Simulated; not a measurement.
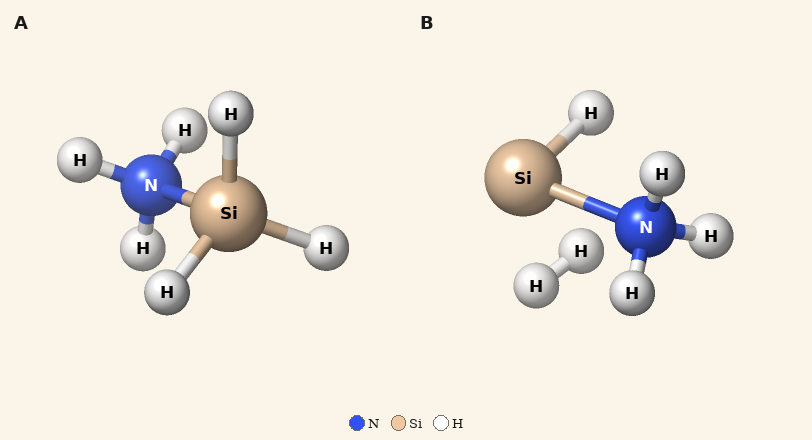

2 stationary structures of one formula. The species has charge +1 and is a spin singlet. Geometries: PBE0-D4/def2-TZVP. Electronic energies: PBE0-D4/def2-TZVPP, without zero-point energy. No frequency run is at hand to confirm each as a minimum. Each is one conformer, not always the lowest.

Which structure is the most stable?

Answer. A is lowest (C3v); B lies 48.9 kcal/mol above it (C1).

Time and hardware: of two timed runs behind this (PBE0-D4/def2-TZVPP), the shorter took 1.3 s of wall time and the longer 1.5 s, on 2 threads of Arm Neoverse V1. Shared hosts; development build.
